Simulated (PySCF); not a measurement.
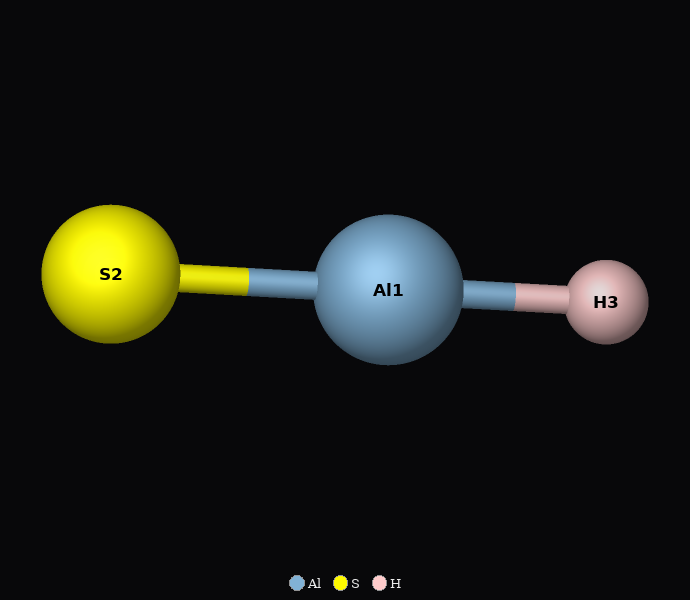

Computed geometry: PBE0-D4/def2-TZVP optimisation. No frequency run is at hand to confirm it as a minimum.

What are the angles S2–Al1–H3?

```
    angle  degrees
S2–Al1–H3    180.0
```

Run time: the PBE0-D4/def2-TZVP relaxation behind this (3 atoms in its input) needed 10 s of wall time on 4 threads of AMD EPYC 9R45. The host was shared with other jobs.
